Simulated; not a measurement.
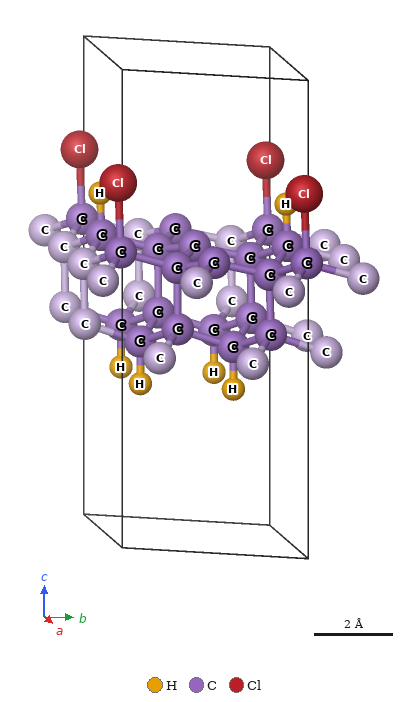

**Figure 1.** The starting structure (ball-and-stick view of the cell of the calculation, with the vacuum cut short, seen slightly off an axis; neighbours outside the cell are drawn fainter). An atom can appear more than once, as a periodic image.

## C$_{16}$H$_{5}$Cl: molecular dynamics (part 1 of 2)

The run: molecular dynamics of C$_{16}$H$_{5}$Cl (slab, 22 atoms in the cell). Method and program: DFT PBE-D3(BJ), scalar-relativistic, plane waves, PAW, PAW set soft_1, no spin polarisation.

The input holds or restrains some coordinates. It belongs to a series of runs on one base structure; here: dynamics from the start.

**Input**
```yaml
accuracy: low
crystal:
  lattice:
    - [5.048742, 0.0, 0.0]
    - [2.524371, 4.372339, 0.0]
    - [0.0, 0.0, 15.676426]
  atoms:
    - { symbol: H, position: [0.1666667, 0.1666667, 0.0637901] }
    - { symbol: H, position: [0.6666667, 0.1666667, 0.0637901] }
    - { symbol: H, position: [0.1666667, 0.6666667, 0.0637901] }
    - { symbol: H, position: [0.6666667, 0.6666667, 0.0637901] }
    - { symbol: C, position: [0.1666667, 0.1666667, 0.1339591] }
    - { symbol: C, position: [0.6666667, 0.1666667, 0.1339591] }
    - { symbol: C, position: [0.1666667, 0.6666667, 0.1339591] }
    - { symbol: C, position: [0.6666667, 0.6666667, 0.1339591] }
    - { symbol: C, position: [-0.1666667, 0.3333333, 0.1668292] }
    - { symbol: C, position: [0.3333333, 0.3333333, 0.1668292] }
    - { symbol: C, position: [-0.1666667, 0.8333333, 0.1668292] }
    - { symbol: C, position: [0.3333333, 0.8333333, 0.1668292] }
    - { symbol: C, position: [-0.16412472, 0.32923771, 0.26933409] }
    - { symbol: C, position: [0.33549283, 0.33009343, 0.2721158] }
    - { symbol: C, position: [-0.16310679, 0.82546645, 0.26674513] }
    - { symbol: C, position: [0.33884301, 0.82550562, 0.26674471] }
    - { symbol: C, position: [0.00530445, -0.0091866, 0.29841747] }
    - { symbol: C, position: [0.50509469, -0.00878331, 0.29913917] }
    - { symbol: C, position: [0.00376567, 0.4929594, 0.28968305] }
    - { symbol: C, position: [0.50448448, 0.49292078, 0.28975527] }
    - { symbol: Cl, position: [0.01305864, 0.9753391, 0.41396999] }
    - { symbol: H, position: [-0.49067682, 0.98298483, 0.36897988] }
basis:
  ecutwfc: 420.0
kpoints:
  mp_grid: { grid: [3, 3, 1] }
hamiltonian:
  xc: pbe
  dispersion: d3bj
  pseudopotentials: { kind: paw, paw: { folder: soft_1 } }
scf:
  occupations: { method: fermi_dirac, width: 0.02 }
  lower_state_search: "off"
md:
  timestep: 0.75
  n_steps: 110
  ensemble: nvt_langevin
  temperature: 900.0
  initial_velocities: maxwell_boltzmann
  seed: 145201
  friction: 0.05
  constraints: [{ sites: [0, 1, 2, 3, 4, 5, 6, 7, 8, 9, 10, 11] }]
```

Hardware: 1 thread of Arm Neoverse V1, 24 GiB of memory available, shared host.

Command:
```bash
dft run input.yaml --threads 1 --pin off --max-ram 3072MiB --backend cpu --events-out ev --progress --plain --runs-dir out
```

**Log**
```
Warning: md: disabling space-group detection — thermal motion breaks the input geometry's symmetry, so no spatial operation reduces the k-mesh or symmetrises the density; time reversal is kept, so that k and −k are solved as one point where they differ and the mesh holds both, and exact exchange and, on two spinor components, a DFT+U term hold to it where the run has them: on two components no moment then forms, and a state that bears one, which a typed moment (crystal.atoms[].spin; refused beside efield: under a hybrid functional) reaches, can lie lower, under hf by electronvolts; crystal.symmetry.detect: false (a key that needs symmetry detection or time reversal refuses this as the deck is read) with time_reversal: false beside it drops time reversal too
Engine: dft, aarch64-unknown-linux-gnu
Pseudopotentials: kind: paw
Pseudopotential: H, paw, valence charge 1, recommended cutoff 420 eV (normal), [file]
Pseudopotential: C, paw, valence charge 4, recommended cutoff 420 eV (normal), [file]
Pseudopotential: Cl, paw, valence charge 7, recommended cutoff 420 eV (normal), [file]
Functional definition: PBE
  parameter kappa = 0.804
  parameter beta = 0.06672455060314922
  exchange = pbe_x(kappa = kappa, mu = beta*pi^2/3)
  correlation = pbe_c(beta = beta)
Crystal: 22 atoms, lattice volume = 346.054 Å³
Basis set: ecut = 420 eV, 6827 PW (Γ), exchange–correlation on 72×72×216 points (8 copies of the dense FFT grid, shifted against one another)
Bands: 60, of which v1, the nominal top of the filled ones, is band 38 counted from 1 (37 counted from 0)
Symmetry: 1 space group operations
k-points: 5 of 9 (time reversal used)
Non-local potential: H, projectors of the file, l = 0: 2, l = 1: 1
Non-local potential: C, projectors of the file, l = 0: 2, l = 1: 2, l = 2: 1
Non-local potential: Cl, projectors of the file, l = 0: 2, l = 1: 2, l = 2: 1
PAW form: soft (Blöchl's): semilocal exchange-correlation on the pseudo side does not see the compensation charge
PAW one-centre angular grid: H, 110 points (default); XC on 64 Gauss nodes
PAW one-centre angular grid: C, 110 points (default); XC on 64 Gauss nodes
PAW one-centre angular grid: Cl, 110 points (default); XC on 64 Gauss nodes
Initial density: superposition of atomic densities (neutral atoms: chi_scale 0, normalization atom)
Initial wavefunctions: pseudopotential atomic-orbital guess
Functional: x = pbe(κ = 0.804, μ = 0.2195149727645171), c = pbe(β = 0.06672455060314922)
SCF iter   1: F=—  HF=-5180.149507 eV  |F-HF|=—  |Δ(HF+E_count)|=         —  Δρ=8.24e-2  dr2=2.37e1  ethr=3.10e-3  ⟨swp⟩=8.0  Hψ=1620  notcnv=0  defer=44
preconditioner: auto → Resta (q_TF=auto, 2.119 Å⁻¹)  ε∞=2.1  [insulator: Δε(μ)=0.346 eV  Ē_g=16.299 eV  σ=0.020 eV  W_gap=1.00  n_scr=52 (ndim 8)  ℏωp=17.4 eV  f_vac=0.511  D(μ)=0.01/eV (n_scr^D=0)  ε∞_Penn≈2.1  vacuum switching on, ρ_ref=1.9e-2 e/Å³]
SCF iter   2: F=—  HF=-5173.292657 eV  |F-HF|=—  |Δ(HF+E_count)|=    6.86e0  Δρ=3.87e-2  dr2=3.77e0  ethr=3.10e-3  ⟨swp⟩=4.2  Hψ=627  notcnv=0  defer=76
preconditioner: auto → LDOS  [insulator: Δε(μ)=0.056 eV  Ē_g=15.636 eV  σ=0.020 eV  W_gap=0.59  n_scr=52 (ndim 8)  ℏωp=17.4 eV  f_vac=0.523  D(μ)=4.84/eV (n_scr^D=24)  ε∞_Penn≈2.2  β→1.0]
SCF iter   3: F=—  HF=-5172.303236 eV  |F-HF|=—  |Δ(HF+E_count)|=   9.89e-1  Δρ=1.02e-2  dr2=3.94e-1  ethr=3.10e-3  ⟨swp⟩=3.8  Hψ=586  notcnv=0  defer=76
SCF iter   4: F=—  HF=-5172.222628 eV  |F-HF|=—  |Δ(HF+E_count)|=   8.06e-2  Δρ=3.36e-3  dr2=5.21e-2  ethr=5.19e-4  ⟨swp⟩=4.2  Hψ=570  notcnv=0  defer=76
SCF iter   5: F=—  HF=-5172.217818 eV  |F-HF|=—  |Δ(HF+E_count)|=   4.81e-3  Δρ=1.66e-3  dr2=1.54e-2  ethr=6.86e-5  ⟨swp⟩=3.6  Hψ=451  notcnv=0  defer=76
SCF iter   6: F=—  HF=-5172.216978 eV  |F-HF|=—  |Δ(HF+E_count)|=   8.40e-4  Δρ=1.12e-3  dr2=6.92e-3  ethr=2.02e-5  ⟨swp⟩=3.0  Hψ=397  notcnv=0  defer=76
SCF iter   7: F=—  HF=-5172.216077 eV  |F-HF|=—  |Δ(HF+E_count)|=   9.01e-4  Δρ=6.06e-4  dr2=2.40e-3  ethr=9.11e-6  ⟨swp⟩=2.4  Hψ=382  notcnv=0  defer=76
SCF iter   8: F=—  HF=-5172.215753 eV  |F-HF|=—  |Δ(HF+E_count)|=   3.24e-4  Δρ=2.72e-4  dr2=4.89e-4  ethr=3.16e-6  ⟨swp⟩=3.6  Hψ=396  notcnv=0  defer=76
SCF iter   9: F=—  HF=-5172.215740 eV  |F-HF|=—  |Δ(HF+E_count)|=   1.28e-5  Δρ=1.10e-4  dr2=8.60e-5  ethr=6.44e-7  ⟨swp⟩=2.6  Hψ=382  notcnv=0  defer=76
SCF iter  10: F=—  HF=-5172.215729 eV  |F-HF|=—  |Δ(HF+E_count)|=   1.07e-5  Δρ=4.92e-5  dr2=1.34e-5  ethr=1.13e-7  ⟨swp⟩=2.0  Hψ=401  notcnv=0  defer=76
SCF iter  11: F=—  HF=-5172.215759 eV  |F-HF|=—  |Δ(HF+E_count)|=   3.00e-5  Δρ=2.02e-5  dr2=1.72e-6  ethr=1.76e-8  ⟨swp⟩=2.2  Hψ=478  notcnv=0  defer=76
SCF iter  12: F=—  HF=-5172.215759 eV  |F-HF|=—  |Δ(HF+E_count)|=   8.55e-8  Δρ=8.73e-6  dr2=3.21e-7  ethr=2.27e-9  ⟨swp⟩=2.0  Hψ=398  notcnv=0  defer=76
SCF iter  13: F=—  HF=-5172.215759 eV  |F-HF|=—  |Δ(HF+E_count)|=   2.06e-8  Δρ=3.17e-6  dr2=3.04e-8  ethr=4.23e-10  ⟨swp⟩=2.0  Hψ=388  notcnv=0  defer=76
SCF iter  14: F=-5172.215759 eV  HF=-5172.215759 eV  |F-HF|=2.42e-9  |Δ(HF+E_count)|=   8.94e-9  Δρ=1.16e-6  dr2=3.54e-9  ethr=2.89e-11  ⟨swp⟩=5.0  Hψ=939  notcnv=0
SCF 1 converged in 14 iterations: F = -5172.215759 eV  dr2 = 3.54e-9
  greatest PAW one-centre occupation: 0.905 electrons in one spin orbital (limit 2), on the Cl atom at site 20 (counted from 0), in its partial waves of l = 0
md step     0: t =     0.00 fs  T =   900.0 K  F+E_penalty+E_count = -5172.21575914 eV  E_kin = 1.163340 eV  (14 SCF iters)
Initial density: handed on by an earlier stage of this run
Initial wavefunctions: those handed on with the density
iter 1 solved again at ethr=8.17e-6 eV; its pass at ethr=3.10e-3 eV (dr2=6.21e-3 eV) is discarded
SCF iter   1: F=—  HF=-5172.200458 eV  |F-HF|=—  |Δ(HF+E_count)|=         —  Δρ=1.60e-3  dr2=5.56e-3  ethr=8.17e-6  ⟨swp⟩=7.4  Hψ=1769  notcnv=0
preconditioner: auto → LDOS  [insulator: Δε(μ)=0.268 eV  Ē_g=15.106 eV  σ=0.020 eV  W_gap=0.65  n_scr=52 (ndim 8)  ℏωp=17.4 eV  f_vac=0.538  D(μ)=7.40/eV (n_scr^D=50)  ε∞_Penn≈2.3  β→1.0]
SCF iter   2: F=—  HF=-5172.199644 eV  |F-HF|=—  |Δ(HF+E_count)|=   8.15e-4  Δρ=5.53e-4  dr2=1.45e-3  ethr=7.32e-6  ⟨swp⟩=3.0  Hψ=620  notcnv=0
SCF iter   3: F=—  HF=-5172.199424 eV  |F-HF|=—  |Δ(HF+E_count)|=   2.20e-4  Δρ=2.62e-4  dr2=4.09e-4  ethr=1.91e-6  ⟨swp⟩=3.0  Hψ=541  notcnv=0
SCF iter   4: F=—  HF=-5172.199410 eV  |F-HF|=—  |Δ(HF+E_count)|=   1.32e-5  Δρ=1.76e-4  dr2=2.21e-4  ethr=5.38e-7  ⟨swp⟩=3.0  Hψ=579  notcnv=0
SCF iter   5: F=—  HF=-5172.199391 eV  |F-HF|=—  |Δ(HF+E_count)|=   1.92e-5  Δρ=9.48e-5  dr2=6.81e-5  ethr=2.91e-7  ⟨swp⟩=2.8  Hψ=509  notcnv=0
SCF iter   6: F=—  HF=-5172.199396 eV  |F-HF|=—  |Δ(HF+E_count)|=   4.26e-6  Δρ=4.74e-5  dr2=1.44e-5  ethr=8.96e-8  ⟨swp⟩=2.2  Hψ=477  notcnv=0
SCF iter   7: F=—  HF=-5172.199423 eV  |F-HF|=—  |Δ(HF+E_count)|=   2.76e-5  Δρ=2.69e-5  dr2=4.12e-6  ethr=1.90e-8  ⟨swp⟩=2.4  Hψ=458  notcnv=0
SCF iter   8: F=—  HF=-5172.199424 eV  |F-HF|=—  |Δ(HF+E_count)|=   5.79e-7  Δρ=1.10e-5  dr2=5.84e-7  ethr=5.42e-9  ⟨swp⟩=2.4  Hψ=455  notcnv=0
SCF iter   9: F=—  HF=-5172.199424 eV  |F-HF|=—  |Δ(HF+E_count)|=   5.12e-8  Δρ=4.78e-6  dr2=9.70e-8  ethr=7.68e-10  ⟨swp⟩=2.8  Hψ=460  notcnv=0
SCF iter  10: F=-5172.199424 eV  HF=-5172.199424 eV  |F-HF|=1.19e-8  |Δ(HF+E_count)|=   1.08e-8  Δρ=1.98e-6  dr2=1.71e-8  ethr=2.89e-11  ⟨swp⟩=3.0  Hψ=1166  notcnv=0
[...]
md step     1: t =     0.75 fs  T =   888.4 K  F+E_penalty+E_count = -5172.19942383 eV  E_kin = 1.148398 eV  (10 SCF iters, 3 dispersion substeps)
[... from here on the SCF iterations and repeated set-up lines of each step are left out, up to the last step ...]
md step     2: t =     1.50 fs  T =   864.8 K  F+E_penalty+E_count = -5172.15038586 eV  E_kin = 1.117902 eV  (10 SCF iters, 3 dispersion substeps)
md step     3: t =     2.25 fs  T =   907.7 K  F+E_penalty+E_count = -5172.06639687 eV  E_kin = 1.173251 eV  (10 SCF iters, 3 dispersion substeps)
md step     4: t =     3.00 fs  T =   928.5 K  F+E_penalty+E_count = -5171.95337909 eV  E_kin = 1.200136 eV  (9 SCF iters, 3 dispersion substeps)
md step     5: t =     3.75 fs  T =   748.2 K  F+E_penalty+E_count = -5171.82445234 eV  E_kin = 0.967065 eV  (6 SCF iters, 3 dispersion substeps)
md step     6: t =     4.50 fs  T =   560.1 K  F+E_penalty+E_count = -5171.69837792 eV  E_kin = 0.723970 eV  (6 SCF iters, 3 dispersion substeps)
md step     7: t =     5.25 fs  T =   558.7 K  F+E_penalty+E_count = -5171.59616725 eV  E_kin = 0.722130 eV  (5 SCF iters, 3 dispersion substeps)
md step     8: t =     6.00 fs  T =   439.3 K  F+E_penalty+E_count = -5171.52331032 eV  E_kin = 0.567820 eV  (7 SCF iters, 3 dispersion substeps)
md step     9: t =     6.75 fs  T =   366.1 K  F+E_penalty+E_count = -5171.47816693 eV  E_kin = 0.473268 eV  (7 SCF iters, 3 dispersion substeps)
md step    10: t =     7.50 fs  T =   469.9 K  F+E_penalty+E_count = -5171.46036813 eV  E_kin = 0.607457 eV  (8 SCF iters, 3 dispersion substeps)
md step    11: t =     8.25 fs  T =   515.4 K  F+E_penalty+E_count = -5171.46795377 eV  E_kin = 0.666266 eV  (6 SCF iters, 3 dispersion substeps)
md step    12: t =     9.00 fs  T =   564.5 K  F+E_penalty+E_count = -5171.49496383 eV  E_kin = 0.729731 eV  (5 SCF iters, 3 dispersion substeps)
md step    13: t =     9.75 fs  T =   677.5 K  F+E_penalty+E_count = -5171.53006066 eV  E_kin = 0.875748 eV  (6 SCF iters, 3 dispersion substeps)
md step    14: t =    10.50 fs  T =   701.8 K  F+E_penalty+E_count = -5171.56106972 eV  E_kin = 0.907085 eV  (5 SCF iters, 3 dispersion substeps)
md step    15: t =    11.25 fs  T =   585.6 K  F+E_penalty+E_count = -5171.59067401 eV  E_kin = 0.756915 eV  (6 SCF iters, 3 dispersion substeps)
md step    16: t =    12.00 fs  T =   663.7 K  F+E_penalty+E_count = -5171.61152204 eV  E_kin = 0.857914 eV  (5 SCF iters, 3 dispersion substeps)
md step    17: t =    12.75 fs  T =   646.5 K  F+E_penalty+E_count = -5171.61396059 eV  E_kin = 0.835671 eV  (6 SCF iters, 3 dispersion substeps)
md step    18: t =    13.50 fs  T =   632.3 K  F+E_penalty+E_count = -5171.59798980 eV  E_kin = 0.817342 eV  (6 SCF iters, 3 dispersion substeps)
md step    19: t =    14.25 fs  T =   673.2 K  F+E_penalty+E_count = -5171.56948087 eV  E_kin = 0.870182 eV  (5 SCF iters, 3 dispersion substeps)
md step    20: t =    15.00 fs  T =   648.5 K  F+E_penalty+E_count = -5171.53454054 eV  E_kin = 0.838231 eV  (8 SCF iters, 3 dispersion substeps)
md step    21: t =    15.75 fs  T =   677.9 K  F+E_penalty+E_count = -5171.49517348 eV  E_kin = 0.876317 eV  (6 SCF iters, 3 dispersion substeps)
md step    22: t =    16.50 fs  T =   721.2 K  F+E_penalty+E_count = -5171.44357691 eV  E_kin = 0.932176 eV  (6 SCF iters, 3 dispersion substeps)
md step    23: t =    17.25 fs  T =   734.9 K  F+E_penalty+E_count = -5171.36840405 eV  E_kin = 0.949924 eV  (6 SCF iters, 3 dispersion substeps)
md step    24: t =    18.00 fs  T =   570.1 K  F+E_penalty+E_count = -5171.29600879 eV  E_kin = 0.736950 eV  (6 SCF iters, 3 dispersion substeps)
md step    25: t =    18.75 fs  T =   584.2 K  F+E_penalty+E_count = -5171.24159151 eV  E_kin = 0.755195 eV  (7 SCF iters, 3 dispersion substeps)
md step    26: t =    19.50 fs  T =   483.5 K  F+E_penalty+E_count = -5171.20300615 eV  E_kin = 0.625032 eV  (6 SCF iters, 3 dispersion substeps)
md step    27: t =    20.25 fs  T =   433.5 K  F+E_penalty+E_count = -5171.18842003 eV  E_kin = 0.560331 eV  (5 SCF iters, 3 dispersion substeps)
md step    28: t =    21.00 fs  T =   508.8 K  F+E_penalty+E_count = -5171.19447967 eV  E_kin = 0.657711 eV  (7 SCF iters, 3 dispersion substeps)
md step    29: t =    21.75 fs  T =   515.9 K  F+E_penalty+E_count = -5171.22068063 eV  E_kin = 0.666914 eV  (6 SCF iters, 3 dispersion substeps)
md step    30: t =    22.50 fs  T =   488.2 K  F+E_penalty+E_count = -5171.25242287 eV  E_kin = 0.631109 eV  (8 SCF iters, 3 dispersion substeps)
md step    31: t =    23.25 fs  T =   552.4 K  F+E_penalty+E_count = -5171.29048075 eV  E_kin = 0.714046 eV  (7 SCF iters, 3 dispersion substeps)
md step    32: t =    24.00 fs  T =   646.3 K  F+E_penalty+E_count = -5171.33328969 eV  E_kin = 0.835383 eV  (5 SCF iters, 3 dispersion substeps)
md step    33: t =    24.75 fs  T =   709.0 K  F+E_penalty+E_count = -5171.37571899 eV  E_kin = 0.916480 eV  (6 SCF iters, 3 dispersion substeps)
md step    34: t =    25.50 fs  T =   599.2 K  F+E_penalty+E_count = -5171.41716575 eV  E_kin = 0.774518 eV  (7 SCF iters, 3 dispersion substeps)
md step    35: t =    26.25 fs  T =   833.5 K  F+E_penalty+E_count = -5171.45610859 eV  E_kin = 1.077318 eV  (6 SCF iters, 3 dispersion substeps)
md step    36: t =    27.00 fs  T =   820.3 K  F+E_penalty+E_count = -5171.48724425 eV  E_kin = 1.060312 eV  (6 SCF iters, 3 dispersion substeps)
md step    37: t =    27.75 fs  T =   847.5 K  F+E_penalty+E_count = -5171.50428124 eV  E_kin = 1.095423 eV  (7 SCF iters, 3 dispersion substeps)
md step    38: t =    28.50 fs  T =   760.7 K  F+E_penalty+E_count = -5171.50022625 eV  E_kin = 0.983335 eV  (7 SCF iters, 3 dispersion substeps)
md step    39: t =    29.25 fs  T =   688.3 K  F+E_penalty+E_count = -5171.46976271 eV  E_kin = 0.889708 eV  (6 SCF iters, 3 dispersion substeps)
md step    40: t =    30.00 fs  T =   663.3 K  F+E_penalty+E_count = -5171.41570755 eV  E_kin = 0.857333 eV  (9 SCF iters, 3 dispersion substeps)
md step    41: t =    30.75 fs  T =   710.2 K  F+E_penalty+E_count = -5171.35204301 eV  E_kin = 0.917977 eV  (7 SCF iters, 3 dispersion substeps)
md step    42: t =    31.50 fs  T =   573.9 K  F+E_penalty+E_count = -5171.28890548 eV  E_kin = 0.741844 eV  (6 SCF iters, 3 dispersion substeps)
md step    43: t =    32.25 fs  T =   529.6 K  F+E_penalty+E_count = -5171.23899927 eV  E_kin = 0.684609 eV  (7 SCF iters, 3 dispersion substeps)
md step    44: t =    33.00 fs  T =   536.5 K  F+E_penalty+E_count = -5171.20991444 eV  E_kin = 0.693424 eV  (8 SCF iters, 3 dispersion substeps)
md step    45: t =    33.75 fs  T =   518.2 K  F+E_penalty+E_count = -5171.19669923 eV  E_kin = 0.669856 eV  (7 SCF iters, 3 dispersion substeps)
md step    46: t =    34.50 fs  T =   435.4 K  F+E_penalty+E_count = -5171.20421527 eV  E_kin = 0.562862 eV  (7 SCF iters, 3 dispersion substeps)
md step    47: t =    35.25 fs  T =   442.2 K  F+E_penalty+E_count = -5171.22447682 eV  E_kin = 0.571555 eV  (7 SCF iters, 3 dispersion substeps)
md step    48: t =    36.00 fs  T =   592.8 K  F+E_penalty+E_count = -5171.25556226 eV  E_kin = 0.766272 eV  (8 SCF iters, 3 dispersion substeps)
md step    49: t =    36.75 fs  T =   765.8 K  F+E_penalty+E_count = -5171.28225037 eV  E_kin = 0.989891 eV  (9 SCF iters, 3 dispersion substeps)
md step    50: t =    37.50 fs  T =   910.3 K  F+E_penalty+E_count = -5171.28863025 eV  E_kin = 1.176709 eV  (10 SCF iters, 3 dispersion substeps)
md step    51: t =    38.25 fs  T =   887.6 K  F+E_penalty+E_count = -5171.27446787 eV  E_kin = 1.147311 eV  (9 SCF iters, 3 dispersion substeps)
md step    52: t =    39.00 fs  T =   900.0 K  F+E_penalty+E_count = -5171.25278518 eV  E_kin = 1.163339 eV  (7 SCF iters, 3 dispersion substeps)
md step    53: t =    39.75 fs  T =   780.7 K  F+E_penalty+E_count = -5171.23481589 eV  E_kin = 1.009138 eV  (7 SCF iters, 3 dispersion substeps)
md step    54: t =    40.50 fs  T =   750.5 K  F+E_penalty+E_count = -5171.22500364 eV  E_kin = 0.970037 eV  (7 SCF iters, 3 dispersion substeps)
md step    55: t =    41.25 fs  T =   621.5 K  F+E_penalty+E_count = -5171.23265429 eV  E_kin = 0.803325 eV  (7 SCF iters, 3 dispersion substeps)
md step    56: t =    42.00 fs  T =   609.7 K  F+E_penalty+E_count = -5171.27234096 eV  E_kin = 0.788114 eV  (9 SCF iters, 3 dispersion substeps)
```

The PBE-D3(BJ) dynamics run behind this (22 atoms in its input) needed 14 min (wall time) on one thread of Arm Neoverse V1. The machine was shared with other jobs. The program was a development build.
